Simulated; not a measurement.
# Run report: AlSnH2ClOF2, molecular dynamics (part 1 of 3)

AlSnH2ClOF2, computed with RKS PBE-D4/def2-SVP.

It belongs to a series of runs on one base structure; here: dynamics from the highest image of the converged band.

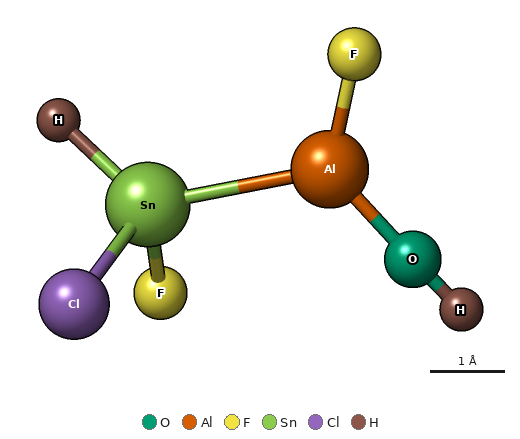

*The structure as given in the input (ball-and-stick view, seen at a tilt). Sticks mark near contacts.*

## The input
```yaml
crystal:
  periodic: [false, false, false]
  atoms:
    - { symbol: O, position_ang: [0.70527, -2.236504, 0.029369] }
    - { symbol: Al, position_ang: [1.103858, -0.656701, -0.298194] }
    - { symbol: F, position_ang: [2.649072, -0.192271, -0.745353] }
    - { symbol: Sn, position_ang: [-0.688038, 1.269422, -0.026086] }
    - { symbol: F, position_ang: [-2.36999, 0.551517, -0.751696] }
    - { symbol: Cl, position_ang: [-1.079834, 1.46092, 2.315896] }
    - { symbol: H, position_ang: [0.391072, -3.141769, 0.054065] }
    - { symbol: H, position_ang: [-0.61921, 2.888285, -0.633802] }
basis:
  gaussian: { orbitals: def2-SVP }
hamiltonian:
  xc: pbe
  dispersion: d4
md:
  timestep: 0.5
  n_steps: 200
  ensemble: nve
  temperature: 100.0
  initial_velocities: maxwell_boltzmann
  seed: 10442
```

Command:
```bash
dft run input.yaml --threads 2 --pin off --max-ram 3072MiB --backend cpu --events-out ev --progress --plain --runs-dir out
```

## The program's output
```
Engine: dft, x86_64-unknown-linux-gnu
Functional definition: PBE
  parameter kappa = 0.804
  parameter beta = 0.06672455060314922
  exchange = pbe_x(kappa = kappa, mu = beta*pi^2/3)
  correlation = pbe_c(beta = beta)
1234 factors; their error is unknown
mean field evaluation 1: about -32430.7158 eV, gradient 7.9e1 eV
mean field evaluation 2: about -32296.1195 eV, gradient 2.5e2 eV
mean field evaluation 4: about -32440.1181 eV, gradient 3.0e1 eV
mean field evaluation 8: about -32441.6602 eV, gradient 2.6e-1 eV
mean field evaluation 16: about -32441.6049 eV, gradient 3.7e-4 eV
mean field -32441.60489388 eV, -1192.2069901406 hartree, gradient 4.4e-5 eV, S^2 0.000000; 0 other end points of the search recorded, 0 dependent functions left out
the calculation of the forces begins
reference -32441.60494181 eV, -1192.2069919018 hartree; 40, 40 occupied and 74, 74 virtual orbitals, 1234 factors
md step     0: t =     0.00 fs  T =   100.0 K  F+E_penalty+E_count = -32441.80793497 eV  E_kin = 0.077556 eV  conserved = -32441.73037897 eV  (29 SCF iters)
these checks for a lower state are left out or cut short: starts, cluster_reference, orbital_swaps, neighbouring_geometries, increment
1234 factors; their error is unknown
mean field -32441.60333496 eV, -1192.2069328512 hartree, gradient 2.6e-5 eV, S^2 0.000000; 0 other end points of the search recorded, 0 dependent functions left out
the calculation of the forces begins
reference -32441.60338288 eV, -1192.2069346123 hartree; 40, 40 occupied and 74, 74 virtual orbitals, 1234 factors
md step     1: t =     0.50 fs  T =    98.0 K  F+E_penalty+E_count = -32441.80632579 eV  E_kin = 0.075998 eV  conserved = -32441.73032808 eV  (31 SCF iters)
[... from here on the SCF iterations and repeated set-up lines of each step are left out, up to the last step ...]
md step     2: t =     1.00 fs  T =    93.4 K  F+E_penalty+E_count = -32441.80263114 eV  E_kin = 0.072409 eV  conserved = -32441.73022178 eV  (31 SCF iters)
md step     3: t =     1.50 fs  T =    88.2 K  F+E_penalty+E_count = -32441.79848962 eV  E_kin = 0.068375 eV  conserved = -32441.73011512 eV  (30 SCF iters)
md step     4: t =     2.00 fs  T =    84.5 K  F+E_penalty+E_count = -32441.79556383 eV  E_kin = 0.065508 eV  conserved = -32441.73005564 eV  (31 SCF iters)
md step     5: t =     2.50 fs  T =    83.4 K  F+E_penalty+E_count = -32441.79478613 eV  E_kin = 0.064719 eV  conserved = -32441.73006730 eV  (30 SCF iters)
md step     6: t =     3.00 fs  T =    84.9 K  F+E_penalty+E_count = -32441.79597320 eV  E_kin = 0.065829 eV  conserved = -32441.73014466 eV  (30 SCF iters)
md step     7: t =     3.50 fs  T =    87.2 K  F+E_penalty+E_count = -32441.79791315 eV  E_kin = 0.067659 eV  conserved = -32441.73025428 eV  (30 SCF iters)
md step     8: t =     4.00 fs  T =    88.4 K  F+E_penalty+E_count = -32441.79890148 eV  E_kin = 0.068558 eV  conserved = -32441.73034381 eV  (30 SCF iters)
md step     9: t =     4.50 fs  T =    86.7 K  F+E_penalty+E_count = -32441.79756536 eV  E_kin = 0.067203 eV  conserved = -32441.73036207 eV  (30 SCF iters)
md step    10: t =     5.00 fs  T =    81.7 K  F+E_penalty+E_count = -32441.79364590 eV  E_kin = 0.063357 eV  conserved = -32441.73028925 eV  (30 SCF iters)
md step    11: t =     5.50 fs  T =    74.9 K  F+E_penalty+E_count = -32441.78828382 eV  E_kin = 0.058126 eV  conserved = -32441.73015807 eV  (30 SCF iters)
md step    12: t =     6.00 fs  T =    68.9 K  F+E_penalty+E_count = -32441.78349261 eV  E_kin = 0.053447 eV  conserved = -32441.73004569 eV  (30 SCF iters)
md step    13: t =     6.50 fs  T =    65.7 K  F+E_penalty+E_count = -32441.78098216 eV  E_kin = 0.050957 eV  conserved = -32441.73002479 eV  (28 SCF iters)
md step    14: t =     7.00 fs  T =    65.7 K  F+E_penalty+E_count = -32441.78107015 eV  E_kin = 0.050962 eV  conserved = -32441.73010864 eV  (29 SCF iters)
md step    15: t =     7.50 fs  T =    67.4 K  F+E_penalty+E_count = -32441.78248438 eV  E_kin = 0.052244 eV  conserved = -32441.73024057 eV  (30 SCF iters)
md step    16: t =     8.00 fs  T =    68.2 K  F+E_penalty+E_count = -32441.78320874 eV  E_kin = 0.052871 eV  conserved = -32441.73033804 eV  (29 SCF iters)
md step    17: t =     8.50 fs  T =    66.2 K  F+E_penalty+E_count = -32441.78172945 eV  E_kin = 0.051380 eV  conserved = -32441.73034970 eV  (29 SCF iters)
md step    18: t =     9.00 fs  T =    61.3 K  F+E_penalty+E_count = -32441.77783899 eV  E_kin = 0.047561 eV  conserved = -32441.73027843 eV  (30 SCF iters)
md step    19: t =     9.50 fs  T =    54.7 K  F+E_penalty+E_count = -32441.77261971 eV  E_kin = 0.042452 eV  conserved = -32441.73016767 eV  (30 SCF iters)
md step    20: t =    10.00 fs  T =    48.6 K  F+E_penalty+E_count = -32441.76779101 eV  E_kin = 0.037720 eV  conserved = -32441.73007099 eV  (31 SCF iters)
md step    21: t =    10.50 fs  T =    44.9 K  F+E_penalty+E_count = -32441.76486548 eV  E_kin = 0.034836 eV  conserved = -32441.73002979 eV  (30 SCF iters)
md step    22: t =    11.00 fs  T =    44.4 K  F+E_penalty+E_count = -32441.76449099 eV  E_kin = 0.034431 eV  conserved = -32441.73005991 eV  (29 SCF iters)
md step    23: t =    11.50 fs  T =    46.5 K  F+E_penalty+E_count = -32441.76619498 eV  E_kin = 0.036047 eV  conserved = -32441.73014836 eV  (30 SCF iters)
md step    24: t =    12.00 fs  T =    49.4 K  F+E_penalty+E_count = -32441.76859289 eV  E_kin = 0.038336 eV  conserved = -32441.73025653 eV  (30 SCF iters)
md step    25: t =    12.50 fs  T =    51.2 K  F+E_penalty+E_count = -32441.77000470 eV  E_kin = 0.039673 eV  conserved = -32441.73033153 eV  (30 SCF iters)
md step    26: t =    13.00 fs  T =    50.2 K  F+E_penalty+E_count = -32441.76928359 eV  E_kin = 0.038955 eV  conserved = -32441.73032858 eV  (31 SCF iters)
md step    27: t =    13.50 fs  T =    46.7 K  F+E_penalty+E_count = -32441.76649634 eV  E_kin = 0.036257 eV  conserved = -32441.73023947 eV  (30 SCF iters)
md step    28: t =    14.00 fs  T =    42.4 K  F+E_penalty+E_count = -32441.76302312 eV  E_kin = 0.032914 eV  conserved = -32441.73010913 eV  (31 SCF iters)
md step    29: t =    14.50 fs  T =    39.8 K  F+E_penalty+E_count = -32441.76085408 eV  E_kin = 0.030837 eV  conserved = -32441.73001674 eV  (29 SCF iters)
md step    30: t =    15.00 fs  T =    40.4 K  F+E_penalty+E_count = -32441.76139003 eV  E_kin = 0.031367 eV  conserved = -32441.73002320 eV  (30 SCF iters)
md step    31: t =    15.50 fs  T =    44.4 K  F+E_penalty+E_count = -32441.76453300 eV  E_kin = 0.034409 eV  conserved = -32441.73012449 eV  (30 SCF iters)
md step    32: t =    16.00 fs  T =    49.6 K  F+E_penalty+E_count = -32441.76874588 eV  E_kin = 0.038491 eV  conserved = -32441.73025503 eV  (31 SCF iters)
md step    33: t =    16.50 fs  T =    53.8 K  F+E_penalty+E_count = -32441.77203313 eV  E_kin = 0.041696 eV  conserved = -32441.73033750 eV  (31 SCF iters)
md step    34: t =    17.00 fs  T =    55.2 K  F+E_penalty+E_count = -32441.77311496 eV  E_kin = 0.042782 eV  conserved = -32441.73033274 eV  (29 SCF iters)
md step    35: t =    17.50 fs  T =    53.9 K  F+E_penalty+E_count = -32441.77204619 eV  E_kin = 0.041793 eV  conserved = -32441.73025361 eV  (30 SCF iters)
md step    36: t =    18.00 fs  T =    51.4 K  F+E_penalty+E_count = -32441.77004365 eV  E_kin = 0.039898 eV  conserved = -32441.73014610 eV  (30 SCF iters)
md step    37: t =    18.50 fs  T =    49.9 K  F+E_penalty+E_count = -32441.76878435 eV  E_kin = 0.038723 eV  conserved = -32441.73006122 eV  (31 SCF iters)
md step    38: t =    19.00 fs  T =    51.0 K  F+E_penalty+E_count = -32441.76960314 eV  E_kin = 0.039569 eV  conserved = -32441.73003442 eV  (31 SCF iters)
md step    39: t =    19.50 fs  T =    55.2 K  F+E_penalty+E_count = -32441.77292403 eV  E_kin = 0.042848 eV  conserved = -32441.73007584 eV  (30 SCF iters)
md step    40: t =    20.00 fs  T =    61.8 K  F+E_penalty+E_count = -32441.77809448 eV  E_kin = 0.047926 eV  conserved = -32441.73016843 eV  (30 SCF iters)
md step    41: t =    20.50 fs  T =    68.8 K  F+E_penalty+E_count = -32441.78365834 eV  E_kin = 0.053386 eV  conserved = -32441.73027222 eV  (30 SCF iters)
md step    42: t =    21.00 fs  T =    74.3 K  F+E_penalty+E_count = -32441.78799255 eV  E_kin = 0.057656 eV  conserved = -32441.73033653 eV  (29 SCF iters)
md step    43: t =    21.50 fs  T =    77.1 K  F+E_penalty+E_count = -32441.79009795 eV  E_kin = 0.059776 eV  conserved = -32441.73032224 eV  (30 SCF iters)
md step    44: t =    22.00 fs  T =    77.3 K  F+E_penalty+E_count = -32441.79018900 eV  E_kin = 0.059960 eV  conserved = -32441.73022897 eV  (29 SCF iters)
md step    45: t =    22.50 fs  T =    76.8 K  F+E_penalty+E_count = -32441.78968534 eV  E_kin = 0.059580 eV  conserved = -32441.73010522 eV  (30 SCF iters)
md step    46: t =    23.00 fs  T =    77.9 K  F+E_penalty+E_count = -32441.79045920 eV  E_kin = 0.060433 eV  conserved = -32441.73002648 eV  (30 SCF iters)
md step    47: t =    23.50 fs  T =    82.1 K  F+E_penalty+E_count = -32441.79369488 eV  E_kin = 0.063650 eV  conserved = -32441.73004498 eV  (30 SCF iters)
md step    48: t =    24.00 fs  T =    88.9 K  F+E_penalty+E_count = -32441.79911397 eV  E_kin = 0.068964 eV  conserved = -32441.73014951 eV  (30 SCF iters)
md step    49: t =    24.50 fs  T =    96.5 K  F+E_penalty+E_count = -32441.80514158 eV  E_kin = 0.074867 eV  conserved = -32441.73027478 eV  (31 SCF iters)
md step    50: t =    25.00 fs  T =   102.5 K  F+E_penalty+E_count = -32441.80988219 eV  E_kin = 0.079533 eV  conserved = -32441.73034968 eV  (31 SCF iters)
md step    51: t =    25.50 fs  T =   105.5 K  F+E_penalty+E_count = -32441.81219867 eV  E_kin = 0.081857 eV  conserved = -32441.73034120 eV  (30 SCF iters)
md step    52: t =    26.00 fs  T =   105.7 K  F+E_penalty+E_count = -32441.81223316 eV  E_kin = 0.081969 eV  conserved = -32441.73026417 eV  (30 SCF iters)
md step    53: t =    26.50 fs  T =   104.5 K  F+E_penalty+E_count = -32441.81119882 eV  E_kin = 0.081036 eV  conserved = -32441.73016237 eV  (30 SCF iters)
md step    54: t =    27.00 fs  T =   104.0 K  F+E_penalty+E_count = -32441.81070784 eV  E_kin = 0.080625 eV  conserved = -32441.73008272 eV  (30 SCF iters)
md step    55: t =    27.50 fs  T =   105.7 K  F+E_penalty+E_count = -32441.81202944 eV  E_kin = 0.081972 eV  conserved = -32441.73005738 eV  (29 SCF iters)
md step    56: t =    28.00 fs  T =   110.2 K  F+E_penalty+E_count = -32441.81557237 eV  E_kin = 0.085477 eV  conserved = -32441.73009526 eV  (30 SCF iters)
md step    57: t =    28.50 fs  T =   116.8 K  F+E_penalty+E_count = -32441.82073668 eV  E_kin = 0.090556 eV  conserved = -32441.73018090 eV  (30 SCF iters)
md step    58: t =    29.00 fs  T =   123.6 K  F+E_penalty+E_count = -32441.82616029 eV  E_kin = 0.095882 eV  conserved = -32441.73027838 eV  (29 SCF iters)
md step    59: t =    29.50 fs  T =   128.9 K  F+E_penalty+E_count = -32441.83029157 eV  E_kin = 0.099950 eV  conserved = -32441.73034192 eV  (30 SCF iters)
md step    60: t =    30.00 fs  T =   131.2 K  F+E_penalty+E_count = -32441.83210686 eV  E_kin = 0.101772 eV  conserved = -32441.73033529 eV  (31 SCF iters)
md step    61: t =    30.50 fs  T =   130.8 K  F+E_penalty+E_count = -32441.83166586 eV  E_kin = 0.101411 eV  conserved = -32441.73025456 eV  (29 SCF iters)
md step    62: t =    31.00 fs  T =   129.0 K  F+E_penalty+E_count = -32441.83015968 eV  E_kin = 0.100020 eV  conserved = -32441.73013984 eV  (29 SCF iters)
md step    63: t =    31.50 fs  T =   128.0 K  F+E_penalty+E_count = -32441.82929525 eV  E_kin = 0.099237 eV  conserved = -32441.73005842 eV  (30 SCF iters)
md step    64: t =    32.00 fs  T =   129.2 K  F+E_penalty+E_count = -32441.83028558 eV  E_kin = 0.100224 eV  conserved = -32441.73006185 eV  (30 SCF iters)
md step    65: t =    32.50 fs  T =   132.7 K  F+E_penalty+E_count = -32441.83308420 eV  E_kin = 0.102936 eV  conserved = -32441.73014851 eV  (31 SCF iters)
md step    66: t =    33.00 fs  T =   136.9 K  F+E_penalty+E_count = -32441.83640905 eV  E_kin = 0.106144 eV  conserved = -32441.73026548 eV  (31 SCF iters)
md step    67: t =    33.50 fs  T =   139.5 K  F+E_penalty+E_count = -32441.83853154 eV  E_kin = 0.108185 eV  conserved = -32441.73034644 eV  (31 SCF iters)
md step    68: t =    34.00 fs  T =   139.1 K  F+E_penalty+E_count = -32441.83826758 eV  E_kin = 0.107913 eV  conserved = -32441.73035427 eV  (30 SCF iters)
md step    69: t =    34.50 fs  T =   135.7 K  F+E_penalty+E_count = -32441.83555258 eV  E_kin = 0.105258 eV  conserved = -32441.73029422 eV  (30 SCF iters)
md step    70: t =    35.00 fs  T =   130.5 K  F+E_penalty+E_count = -32441.83137401 eV  E_kin = 0.101173 eV  conserved = -32441.73020126 eV  (30 SCF iters)
md step    71: t =    35.50 fs  T =   125.2 K  F+E_penalty+E_count = -32441.82723509 eV  E_kin = 0.097117 eV  conserved = -32441.73011808 eV  (29 SCF iters)
md step    72: t =    36.00 fs  T =   121.7 K  F+E_penalty+E_count = -32441.82448372 eV  E_kin = 0.094407 eV  conserved = -32441.73007712 eV  (30 SCF iters)
md step    73: t =    36.50 fs  T =   120.8 K  F+E_penalty+E_count = -32441.82378715 eV  E_kin = 0.093694 eV  conserved = -32441.73009273 eV  (30 SCF iters)
md step    74: t =    37.00 fs  T =   122.2 K  F+E_penalty+E_count = -32441.82489918 eV  E_kin = 0.094741 eV  conserved = -32441.73015822 eV  (29 SCF iters)
md step    75: t =    37.50 fs  T =   124.4 K  F+E_penalty+E_count = -32441.82676633 eV  E_kin = 0.096518 eV  conserved = -32441.73024792 eV  (28 SCF iters)
md step    76: t =    38.00 fs  T =   125.9 K  F+E_penalty+E_count = -32441.82794034 eV  E_kin = 0.097617 eV  conserved = -32441.73032366 eV  (29 SCF iters)
md step    77: t =    38.50 fs  T =   124.9 K  F+E_penalty+E_count = -32441.82718523 eV  E_kin = 0.096837 eV  conserved = -32441.73034776 eV  (30 SCF iters)
md step    78: t =    39.00 fs  T =   120.9 K  F+E_penalty+E_count = -32441.82406532 eV  E_kin = 0.093763 eV  conserved = -32441.73030183 eV  (29 SCF iters)
md step    79: t =    39.50 fs  T =   114.8 K  F+E_penalty+E_count = -32441.81922383 eV  E_kin = 0.089021 eV  conserved = -32441.73020274 eV  (29 SCF iters)
md step    80: t =    40.00 fs  T =   108.3 K  F+E_penalty+E_count = -32441.81411997 eV  E_kin = 0.084019 eV  conserved = -32441.73010099 eV  (30 SCF iters)
md step    81: t =    40.50 fs  T =   103.4 K  F+E_penalty+E_count = -32441.81026464 eV  E_kin = 0.080211 eV  conserved = -32441.73005393 eV  (31 SCF iters)
md step    82: t =    41.00 fs  T =   100.9 K  F+E_penalty+E_count = -32441.80836325 eV  E_kin = 0.078275 eV  conserved = -32441.73008778 eV  (29 SCF iters)
md step    83: t =    41.50 fs  T =   100.2 K  F+E_penalty+E_count = -32441.80792310 eV  E_kin = 0.077744 eV  conserved = -32441.73017932 eV  (30 SCF iters)
md step    84: t =    42.00 fs  T =    99.7 K  F+E_penalty+E_count = -32441.80759397 eV  E_kin = 0.077321 eV  conserved = -32441.73027322 eV  (29 SCF iters)
md step    85: t =    42.50 fs  T =    97.6 K  F+E_penalty+E_count = -32441.80599062 eV  E_kin = 0.075671 eV  conserved = -32441.73031938 eV  (31 SCF iters)
md step    86: t =    43.00 fs  T =    93.0 K  F+E_penalty+E_count = -32441.80245129 eV  E_kin = 0.072152 eV  conserved = -32441.73029956 eV  (31 SCF iters)
md step    87: t =    43.50 fs  T =    86.5 K  F+E_penalty+E_count = -32441.79732533 eV  E_kin = 0.067096 eV  conserved = -32441.73022947 eV  (31 SCF iters)
md step    88: t =    44.00 fs  T =    79.4 K  F+E_penalty+E_count = -32441.79174194 eV  E_kin = 0.061598 eV  conserved = -32441.73014350 eV  (30 SCF iters)
md step    89: t =    44.50 fs  T =    73.5 K  F+E_penalty+E_count = -32441.78707829 eV  E_kin = 0.057001 eV  conserved = -32441.73007700 eV  (31 SCF iters)
md step    90: t =    45.00 fs  T =    70.1 K  F+E_penalty+E_count = -32441.78440107 eV  E_kin = 0.054347 eV  conserved = -32441.73005417 eV  (31 SCF iters)
```

The PBE-D4/def2-SVP dynamics run behind this (8 atoms in its input) took 5.5 min of wall time on 2 threads of Intel Xeon Platinum 8488C (Sapphire Rapids), with a peak memory of 0.18 GiB. The host was shared with other jobs. The program was a development build.
